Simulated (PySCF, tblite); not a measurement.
# C3H9OP: protonation, NMR shifts, electronic excitations, part 2 of 3

tblite 0.8.0 and PySCF 2.14.0. Atoms count from 0. Earlier steps stand in the parts before.

### 9 Geometry optimisation at PBE0-D3(BJ)/def2-SVP

This step treats C₃H₁₀OP+, `C[P+](C)(C)O`.

What the job is given:

```
{"job": {"xc": "PBE0", "basis": "def2-SVP", "d3": "d3bj", "grid": 1, "kind": "geom"}, "charge": 1, "multiplicity": 1}
C      1.662108    -0.056853    -0.445940
P      0.065559    -0.164091     0.401389
C     -1.027183    -1.377169    -0.353072
C     -0.714302     1.464214     0.532239
O      0.283548    -0.753418     1.844785
H      1.518846     0.249176    -1.478723
H      2.303887     0.670968     0.049880
H      2.144251    -1.033619    -0.425170
H     -1.943306    -1.442756     0.232088
H     -1.265070    -1.089523    -1.374179
H     -0.537032    -2.349597    -0.350644
H     -0.957569     1.842400    -0.456716
H     -0.042532     2.168071     1.021869
H     -1.629011     1.377568     1.116967
H      0.857712    -0.296836     2.468495
```

What it wrote:

```text
step   0  E = -536.12020295  max force = 0.017526
step   1  E = -536.12222657  max force = 0.004207
step   2  E = -536.12233301  max force = 0.001267
step   3  E = -536.12233769  max force = 0.000417
optimisation converged
```

Run time: 20 s. Hardware: 1 thread of Arm Neoverse V2, shared host.

Along the way:

| step | energy from step 0 (eV) | largest force component (eV/Å) |
| --- | --- | --- |
| 0 | 0.0000 | 0.9012 |
| 1 | -0.0551 | 0.2163 |
| 2 | -0.0580 | 0.0652 |
| 3 | -0.0581 | 0.0214 |

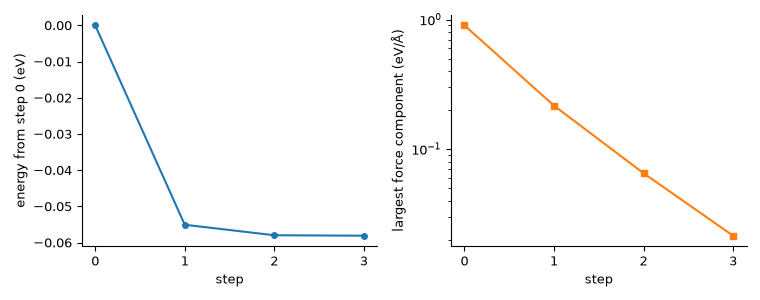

Energy and force, step by step.

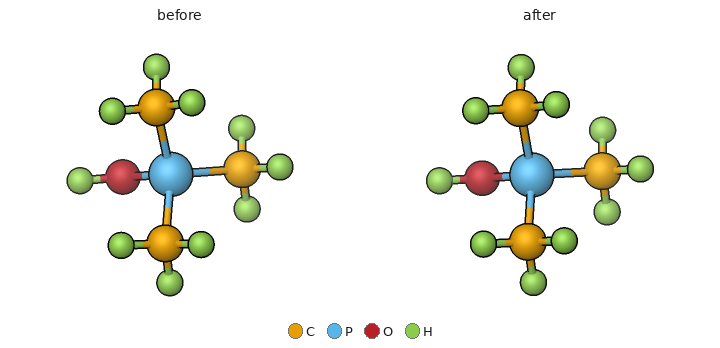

Before and after, at one scale.

Distances of close pairs at the start and the end, largest changes first:

| bond | before (Å) | after (Å) | change (Å) |
| --- | --- | --- | --- |
| P1–O4 | 1.574 | 1.599 | +0.025 |
| C0–P1 | 1.811 | 1.789 | -0.022 |
| P1–C3 | 1.810 | 1.789 | -0.021 |
| P1–C2 | 1.799 | 1.780 | -0.018 |
| C3–H11 | 1.086 | 1.101 | +0.014 |
| C0–H5 | 1.087 | 1.101 | +0.014 |
| C2–H9 | 1.087 | 1.100 | +0.013 |
| C3–H12 | 1.089 | 1.100 | +0.011 |

The end geometry stands in the next job.

| at the end point | value |
| --- | --- |
| point group (found at 0.08 Å tolerance) | Cs |
| rotational constants (GHz, main isotopes) | 3.678, 3.630, 3.402 |

### 10 Harmonic vibrations (C₃H₁₀OP+): PBE0-D3(BJ)/def2-SVP

What the job is given:

```
{"job": {"xc": "PBE0", "basis": "def2-SVP", "d3": "d3bj", "grid": 2, "kind": "hessian"}, "charge": 1, "multiplicity": 1}
C      1.625059    -0.024279    -0.456297
P      0.073950    -0.169059     0.422601
C     -0.983401    -1.388081    -0.328922
C     -0.735868     1.423065     0.516479
O      0.323871    -0.748941     1.892036
H      1.439333     0.306121    -1.489813
H      2.277008     0.711415     0.038332
H      2.126536    -1.003313    -0.471957
H     -1.912565    -1.469535     0.253995
H     -1.219785    -1.092120    -1.361578
H     -0.471496    -2.361526    -0.330816
H     -0.965630     1.785040    -0.497459
H     -0.078982     2.154028     1.011730
H     -1.670051     1.325853     1.089093
H      0.889409    -0.241665     2.492729
```

What it wrote:

```text
coarse grid: 12168 points
cycle   1  E = -535.9617070728  dE =  7.256e-01  |g| = 6.716e-01  |ddm| = 3.641e+00
cycle   2  E = -535.8839837423  dE =  7.772e-02  |g| = 9.269e-01  |ddm| = 1.466e+00
cycle   3  E = -536.0505798156  dE = -1.666e-01  |g| = 1.126e-01  |ddm| = 9.386e-01
cycle   4  E = -536.0532632107  dE = -2.683e-03  |g| = 2.732e-02  |ddm| = 1.233e-01
cycle   5  E = -536.0534458761  dE = -1.827e-04  |g| = 2.825e-03  |ddm| = 2.647e-02
cycle   6  E = -536.0534474478  dE = -1.572e-06  |g| = 4.653e-04  |ddm| = 3.335e-03
final grid: 110480 points
cycle   7  E = -536.1223400195  dE = -2.400e-05  |g| = 8.642e-03  |ddm| = 2.574e-02
cycle   8  E = -536.1223314330  dE =  8.586e-06  |g| = 1.076e-02  |ddm| = 1.652e-02
cycle   9  E = -536.1223576257  dE = -2.619e-05  |g| = 1.399e-03  |ddm| = 9.680e-03
cycle  10  E = -536.1223580101  dE = -3.845e-07  |g| = 5.591e-05  |ddm| = 1.219e-03
cycle  11  E = -536.1223580109  dE = -7.483e-10  |g| = 2.517e-05  |ddm| = 1.034e-04
cycle  12  E = -536.1223580111  dE = -1.794e-10  |g| = 5.014e-06  |ddm| = 3.826e-05
cycle  13  E = -536.1223580111  dE = -7.731e-12  |g| = 1.937e-06  |ddm| = 6.549e-06
converged SCF energy = -536.1223580111

mode    cm-1
  1     169.4
  2     195.8
  3     206.6
  4     226.8
  5     239.4
  6     272.5
  7     276.6
  8     322.2
  9     325.0
 10     672.5
 11     769.6
 12     782.0
 13     782.3
 14     835.6
 15     866.2
 16     901.3
 17     929.9
 18     971.5
 19     989.5
 20    1044.8
 21    1313.0
 22    1314.7
 23    1331.6
 24    1401.1
 25    1410.3
 26    1410.8
 27    1420.7
 28    1423.4
 29    1436.0
 30    3066.9
 31    3068.6
 32    3074.2
 33    3182.4
 34    3184.7
 35    3191.1
 36    3191.7
 37    3195.9
 38    3196.7
 39    3843.4
ZPE 337.567  H(298)-E 361.221  G(298)-E 256.300 kJ/mol  S 351.91 J/(mol K)
```

Run time: 4.7 min. Hardware: 1 thread of Arm Neoverse V2, shared host; peak memory 1.8 GiB.

Zero-point energy 337.57 kJ/mol (xTB gave 324.43).

### 11 Single point (C₃H₁₀OP+): wB97X-D3(BJ)/def2-TZVP

Geometry: PBE0-D3(BJ)/def2-SVP.

The job, as its differences from that of step 10:

```diff
@@ -1,2 +1,2 @@
-{"job": {"xc": "PBE0", "basis": "def2-SVP", "d3": "d3bj", "grid": 2, "kind": "hessian"}, "charge": 1, "multiplicity": 1}
+{"job": {"kind": "sp", "xc": "wB97X", "basis": "def2-TZVP", "d3": "d3bj", "grid": 2}, "charge": 1, "multiplicity": 1}
 C      1.625059    -0.024279    -0.456297
```

What it wrote:

```text
coarse grid: 12168 points
cycle   1  E = -536.8579677710  dE =  9.437e-01  |g| = 6.492e-01  |ddm| = 2.614e+00
cycle   2  E = -536.8733354581  dE = -1.537e-02  |g| = 6.518e-01  |ddm| = 7.499e-01
cycle   3  E = -536.9440240681  dE = -7.069e-02  |g| = 6.887e-02  |ddm| = 3.545e-01
cycle   4  E = -536.9448952015  dE = -8.711e-04  |g| = 2.449e-02  |ddm| = 6.152e-02
cycle   5  E = -536.9450198926  dE = -1.247e-04  |g| = 3.440e-03  |ddm| = 2.380e-02
cycle   6  E = -536.9450233249  dE = -3.432e-06  |g| = 7.142e-04  |ddm| = 4.294e-03
final grid: 110480 points
cycle   7  E = -536.9374418751  dE = -4.595e-05  |g| = 4.001e-03  |ddm| = 3.346e-02
cycle   8  E = -536.9374431103  dE = -1.235e-06  |g| = 3.316e-03  |ddm| = 4.149e-03
cycle   9  E = -536.9374450640  dE = -1.954e-06  |g| = 5.299e-04  |ddm| = 1.907e-03
cycle  10  E = -536.9374451065  dE = -4.250e-08  |g| = 2.074e-04  |ddm| = 4.125e-04
cycle  11  E = -536.9374451152  dE = -8.722e-09  |g| = 1.912e-05  |ddm| = 1.532e-04
converged SCF energy = -536.9374451152
```

Wall time 11 s (1 thread of Arm Neoverse V2, shared host); peak memory 0.76 GiB.

### 12 Protonation: wB97X-D3(BJ)/def2-TZVP

This step combines the energies above: geometries from PBE0-D3(BJ)/def2-SVP, zero-point and thermal terms from PBE0-D3(BJ)/def2-SVP.

What the job is given:

```
{"job": {"kind": "pa", "geom": {"xc": "PBE0", "basis": "def2-SVP", "d3": "d3bj", "grid": 1}, "hess": 1, "level": {"xc": "wB97X", "basis": "def2-TZVP", "d3": "d3bj"}}, "charge": 0, "multiplicity": 1}
C      1.594185    -0.021337    -0.499766
P      0.126082    -0.172056     0.563639
C     -0.976215    -1.314560    -0.325104
C     -0.698204     1.445966     0.450443
O      0.437204    -0.596155     1.964450
H      1.343994     0.291144    -1.524010
H      2.278570     0.710930    -0.047511
H      2.104588    -0.994980    -0.526045
H     -1.923750    -1.387070     0.228217
H     -1.176502    -0.988441    -1.356145
H     -0.510422    -2.310526    -0.337462
H     -0.907782     1.738620    -0.588760
H     -0.051474     2.200152     0.921720
H     -1.639501     1.400548     1.017039
```

Output (the driver's rows laid out field by field):

```text
protonation site by site, wB97X-D3(BJ)/def2-TZVP // PBE0-D3(BJ)/def2-SVP

row 1
  formula                 C3H10OP
  charge                  1
  multiplicity            1
  smiles                  C[P+](C)(C)O
  kept                    yes
  pieces                  1
  point_group             Cs
  atom                    4
  element                 O
  electronic              963.12
  enthalpy                937.74
  free_energy             910.04
  share_gas               1.0
```

Run time: 9.8 min. Hardware: 1 thread of Arm Neoverse V2, shared host; peak memory 0.76 GiB.

Energy given off on adding a proton (kJ/mol, gas phase, 298 K for the thermal columns):

| site | product | electronic | enthalpy | free energy |
| --- | --- | --- | --- | --- |
| O4 | C[P+](C)(C)O | 963.1 | 937.7 | 910.0 |

### 13 NMR shifts: GIAO PBE0/pcSseg-1

The job, as its differences from that of step 12:

```diff
@@ -1,2 +1,2 @@
-{"job": {"kind": "pa", "geom": {"xc": "PBE0", "basis": "def2-SVP", "d3": "d3bj", "grid": 1}, "hess": 1, "level": {"xc": "wB97X", "basis": "def2-TZVP", "d3": "d3bj"}}, "charge": 0, "multiplicity": 1}
+{"job": {"kind": "nmr", "xc": "PBE0", "basis": "pcSseg-1", "pop": false}, "charge": 0, "multiplicity": 1}
 C      1.594185    -0.021337    -0.499766
```

With the program's defaults for keys left out, this is: GIAO PBE0/pcSseg-1 NMR shielding, non-relativistic, gas phase.

What it wrote:

```text
coarse grid: 11552 points
cycle   1  E = -535.7385083290  dE =  5.113e-01  |g| = 9.393e-01  |ddm| = 3.203e+00
cycle   2  E = -535.1541754911  dE =  5.843e-01  |g| = 1.913e+00  |ddm| = 4.012e+00
cycle   3  E = -535.9033533567  dE = -7.492e-01  |g| = 2.398e-01  |ddm| = 3.352e+00
cycle   4  E = -535.9162536129  dE = -1.290e-02  |g| = 6.953e-02  |ddm| = 2.531e-01
cycle   5  E = -535.9174097041  dE = -1.156e-03  |g| = 4.599e-03  |ddm| = 4.919e-02
cycle   6  E = -535.9174145082  dE = -4.804e-06  |g| = 7.670e-04  |ddm| = 6.612e-03
final grid: 105112 points
cycle   7  E = -535.9576970485  dE = -1.889e-05  |g| = 1.049e-02  |ddm| = 2.583e-02
cycle   8  E = -535.9576598029  dE =  3.725e-05  |g| = 1.728e-02  |ddm| = 2.395e-02
cycle   9  E = -535.9577193148  dE = -5.951e-05  |g| = 2.615e-03  |ddm| = 1.757e-02
cycle  10  E = -535.9577206285  dE = -1.314e-06  |g| = 1.340e-04  |ddm| = 2.265e-03
cycle  11  E = -535.9577206328  dE = -4.316e-09  |g| = 3.872e-05  |ddm| = 2.084e-04
cycle  12  E = -535.9577206332  dE = -3.786e-10  |g| = 9.705e-06  |ddm| = 5.351e-05
converged SCF energy = -535.9577206332

GIAO shielding tensors (ppm)
atom      isotropic    diamagn.    paramagn.     s11        s22        s33       span
  0 C      164.730     257.417     -92.686    149.137    157.839    187.215     38.078
  1 P      310.426     964.554    -654.129    231.421    231.662    468.194    236.773
  2 C      164.712     257.447     -92.735    149.390    157.560    187.187     37.797
  3 C      164.710     257.447     -92.737    149.440    157.506    187.184     37.744
  4 O      219.999     393.716    -173.718    110.812    274.005    275.179    164.367
  5 H       30.553      32.108      -1.555     27.064     28.516     36.080      9.017
  6 H       29.907      30.565      -0.658     26.544     27.788     35.387      8.843
  7 H       29.906      30.567      -0.660     26.543     27.800     35.376      8.832
  8 H       29.914      30.598      -0.685     26.531     27.827     35.382      8.851
  9 H       30.549      32.123      -1.574     27.072     28.525     36.049      8.977
 10 H       29.908      30.554      -0.646     26.547     27.768     35.408      8.861
 11 H       30.550      32.127      -1.577     27.074     28.526     36.050      8.976
 12 H       29.909      30.572      -0.663     26.541     27.786     35.399      8.859
 13 H       29.913      30.590      -0.678     26.538     27.807     35.394      8.856
```

It took 9.3 s on 1 thread of Arm Neoverse V2, shared host; peak memory 0.69 GiB.

The references, computed at this level on geometries of the same kind, shield at (ppm): 1H TMS 31.27, 13C TMS 184.4, 17O H2O 334.6, 31P H3PO4 310.1. Their shielding less the atom's gives the shift. The references are single molecules in the gas phase, so shifts against H2O, NH3, PH3, H3PO4 or CFCl3 are not on the usual liquid scales and can be off by tens of ppm. Atoms listed in one row are averaged.

| atoms | environment | σ (ppm) | δ (ppm) | δ scaled to CDCl3 |
| --- | --- | --- | --- | --- |
| C0, C2, C3 | methyl carbon bonded to P | 164.7 | 19.7 | 18.6 |
| H5, H6, H7, H8, H9 and 4 more | hydrogen on a methyl carbon bonded to P | 30.12 | 1.14 | 1.30 |
| P1 | phosphorus bonded to 3 C, O | 310.4 | -0.3 | – |
| O4 | P=O oxygen | 220.0 | 114.6 | – |

The scaled column applies a straight-line fit of computed shieldings to shifts measured in CDCl3 (root-mean-square error 0.21 ppm for H, 2.0 ppm for C).

### 14 Electronic excitations: TDDFT B3LYP/def2-SVPD

The job, as its differences from that of step 13:

```diff
@@ -1,2 +1,2 @@
-{"job": {"kind": "nmr", "xc": "PBE0", "basis": "pcSseg-1", "pop": false}, "charge": 0, "multiplicity": 1}
+{"job": {"kind": "uv", "xc": "B3LYP", "basis": "def2-SVPD", "nstates": 6, "ntriplets": 0}, "charge": 0, "multiplicity": 1}
 C      1.594185    -0.021337    -0.499766
```

Level: TDDFT B3LYP/def2-SVPD, vertical, gas phase, core orbitals frozen in the response.

What it wrote:

```text
coarse grid: 11552 points
cycle   1  E = -535.8567088494  dE =  4.774e-01  |g| = 9.693e-01  |ddm| = 5.676e+00
cycle   2  E = -534.9582773957  dE =  8.984e-01  |g| = 2.225e+00  |ddm| = 3.350e+00
cycle   3  E = -536.0385395798  dE = -1.080e+00  |g| = 2.847e-01  |ddm| = 2.980e+00
cycle   4  E = -536.0569866408  dE = -1.845e-02  |g| = 9.535e-02  |ddm| = 5.443e-01
cycle   5  E = -536.0592249949  dE = -2.238e-03  |g| = 7.630e-03  |ddm| = 1.300e-01
cycle   6  E = -536.0592377050  dE = -1.271e-05  |g| = 3.354e-03  |ddm| = 1.625e-02
cycle   7  E = -536.0592407856  dE = -3.081e-06  |g| = 1.948e-04  |ddm| = 6.302e-03
final grid: 105112 points
cycle   8  E = -536.1374099713  dE = -3.347e-05  |g| = 5.013e-03  |ddm| = 1.263e-01
cycle   9  E = -536.1374016874  dE =  8.284e-06  |g| = 7.944e-03  |ddm| = 1.638e-02
cycle  10  E = -536.1374155732  dE = -1.389e-05  |g| = 1.703e-03  |ddm| = 1.027e-02
cycle  11  E = -536.1374161503  dE = -5.771e-07  |g| = 6.355e-05  |ddm| = 1.615e-03
cycle  12  E = -536.1374161515  dE = -1.138e-09  |g| = 2.386e-05  |ddm| = 1.965e-04
cycle  13  E = -536.1374161516  dE = -1.587e-10  |g| = 5.766e-06  |ddm| = 5.776e-05
converged SCF energy = -536.1374161516

Static polarisability (au): isotropic 65.679, principal 63.524 66.743 66.770

Singlet excitations
state   eV       nm        f      main configurations
  1   6.4504    192.2   0.03005   H->L 0.99
  2   6.4512    192.2   0.03007   H-1->L 0.99
  3   7.5318    164.6   0.00952   H->L+1 0.43, H->L+3 0.26, H-1->L+2 0.17
  4   7.5330    164.6   0.01000   H-1->L+1 0.38, H-1->L+3 0.25, H->L+2 0.23
  5   7.5358    164.5   0.00076   H-1->L+2 0.46, H->L+2 0.22, H-1->L+1 0.15
  6   7.5678    163.8   0.00408   H-1->L+3 0.49, H->L+3 0.15, H->L+2 0.14
```

It took 15 s on 1 thread of Arm Neoverse V2, shared host; peak memory 0.79 GiB.

Frontier orbitals and where they lie:

| orbital | eV | atoms |
| --- | --- | --- |
| HOMO−3 | -10.11 | C3 21 %, C2 20 %, P1 16 % |
| HOMO−2 | -9.68 | O4 69 %, P1 14 % |
| HOMO−1 | -7.26 | O4 68 %, P1 13 %, C2 10 % |
| HOMO | -7.26 | O4 68 %, P1 13 %, C3 8 % |
| LUMO | 0.01 | C2 14 %, C0 14 %, C3 14 % |
| LUMO+1 | 1.10 | C3 16 %, C2 15 %, H12 10 % |
| LUMO+2 | 1.10 | C0 20 %, H6 11 %, H7 11 % |

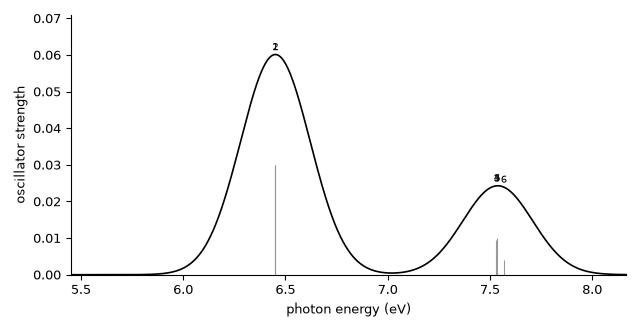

Absorption spectrum from the 6 singlet states computed; above the last one it falls off for lack of states. Lines are broadened to a width of 0.40 eV (Gaussian).

Further results of this job:

| property | computed |
| --- | --- |
| dipole moment (D) | 4.56 |
| polarisability (Å³) | 9.73 |
| HOMO–LUMO gap (eV) | 7.27 |
| −ε(HOMO) (eV) | 7.26 |

### 15 NMR shifts (C₃H₁₀OP+): GIAO PBE0/pcSseg-1

What the job is given:

```
{"job": {"kind": "nmr", "xc": "PBE0", "basis": "pcSseg-1", "pop": false}, "charge": 1, "multiplicity": 1}
C      1.625059    -0.024279    -0.456297
P      0.073950    -0.169059     0.422601
C     -0.983401    -1.388081    -0.328922
C     -0.735868     1.423065     0.516479
O      0.323871    -0.748941     1.892036
H      1.439333     0.306121    -1.489813
H      2.277008     0.711415     0.038332
H      2.126536    -1.003313    -0.471957
H     -1.912565    -1.469535     0.253995
H     -1.219785    -1.092120    -1.361578
H     -0.471496    -2.361526    -0.330816
H     -0.965630     1.785040    -0.497459
H     -0.078982     2.154028     1.011730
H     -1.670051     1.325853     1.089093
H      0.889409    -0.241665     2.492729
```

Method: GIAO PBE0/pcSseg-1 NMR shielding, non-relativistic, gas phase.

What it wrote:

```text
coarse grid: 12168 points
cycle   1  E = -536.1902676154  dE =  7.561e-01  |g| = 6.981e-01  |ddm| = 3.242e+00
cycle   2  E = -536.1122920886  dE =  7.798e-02  |g| = 9.622e-01  |ddm| = 1.288e+00
cycle   3  E = -536.2797269666  dE = -1.674e-01  |g| = 1.229e-01  |ddm| = 8.502e-01
cycle   4  E = -536.2827240463  dE = -2.997e-03  |g| = 2.755e-02  |ddm| = 1.114e-01
cycle   5  E = -536.2828934340  dE = -1.694e-04  |g| = 3.032e-03  |ddm| = 2.131e-02
cycle   6  E = -536.2828951530  dE = -1.719e-06  |g| = 5.885e-04  |ddm| = 3.113e-03
final grid: 110480 points
cycle   7  E = -536.3219778786  dE = -2.490e-05  |g| = 9.196e-03  |ddm| = 2.276e-02
cycle   8  E = -536.3219662446  dE =  1.163e-05  |g| = 1.203e-02  |ddm| = 1.477e-02
cycle   9  E = -536.3219962165  dE = -2.997e-05  |g| = 1.540e-03  |ddm| = 9.063e-03
cycle  10  E = -536.3219966502  dE = -4.336e-07  |g| = 6.010e-05  |ddm| = 1.075e-03
cycle  11  E = -536.3219966511  dE = -8.631e-10  |g| = 2.790e-05  |ddm| = 1.140e-04
converged SCF energy = -536.3219966511

GIAO shielding tensors (ppm)
atom      isotropic    diamagn.    paramagn.     s11        s22        s33       span
  0 C      168.907     258.163     -89.256    153.416    164.834    188.471     35.054
  1 P      229.626     968.225    -738.598    191.495    192.204    305.179    113.684
  2 C      171.601     257.526     -85.925    156.656    169.053    189.095     32.438
  3 C      168.862     258.177     -89.315    153.458    164.693    188.436     34.979
  4 O      265.954     389.631    -123.676    252.361    264.216    281.286     28.924
  5 H       29.467      30.727      -1.261     25.363     26.783     36.254     10.891
  6 H       29.147      29.870      -0.723     24.993     26.671     35.778     10.785
  7 H       28.967      29.302      -0.335     24.635     26.395     35.871     11.236
  8 H       28.879      28.934      -0.055     24.508     26.217     35.912     11.404
  9 H       29.622      30.441      -0.818     25.381     27.004     36.482     11.102
 10 H       28.877      28.906      -0.029     24.508     26.198     35.927     11.419
 11 H       29.468      30.740      -1.272     25.370     26.787     36.248     10.878
 12 H       29.151      29.879      -0.728     24.995     26.682     35.775     10.779
 13 H       28.962      29.310      -0.348     24.629     26.384     35.873     11.244
 14 H       28.074      30.458      -2.383     19.943     22.947     41.333     21.390
```

It took 9.7 s on 1 thread of Arm Neoverse V2, shared host; peak memory 0.8 GiB.

The references, computed at this level on geometries of the same kind, shield at (ppm): 1H TMS 31.27, 13C TMS 184.4, 17O H2O 334.6, 31P H3PO4 310.1. Their shielding less the atom's gives the shift. The references are single molecules in the gas phase, so shifts against H2O, NH3, PH3, H3PO4 or CFCl3 are not on the usual liquid scales and can be off by tens of ppm. Atoms listed in one row are averaged.

| atoms | environment | σ (ppm) | δ (ppm) |
| --- | --- | --- | --- |
| C0, C2, C3 | methyl carbon bonded to P | 169.8 | 14.6 |
| H14 | hydrogen on an oxygen bonded to P | 28.07 | 3.19 |
| H5, H6, H7, H8, H9 and 4 more | hydrogen on a methyl carbon bonded to P | 29.17 | 2.10 |
| P1 | phosphorus bonded to 3 C, O | 229.6 | 80.5 |
| O4 | oxygen bonded to P, H | 266.0 | 68.6 |

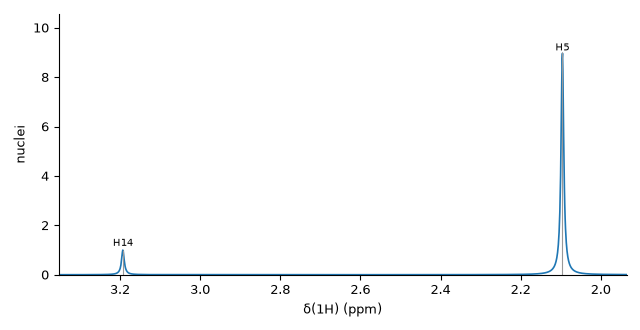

1H lines at the computed shifts, without couplings. Lines are broadened to a width of 0.01 ppm (Lorentzian).

[end of part 2 of 3]
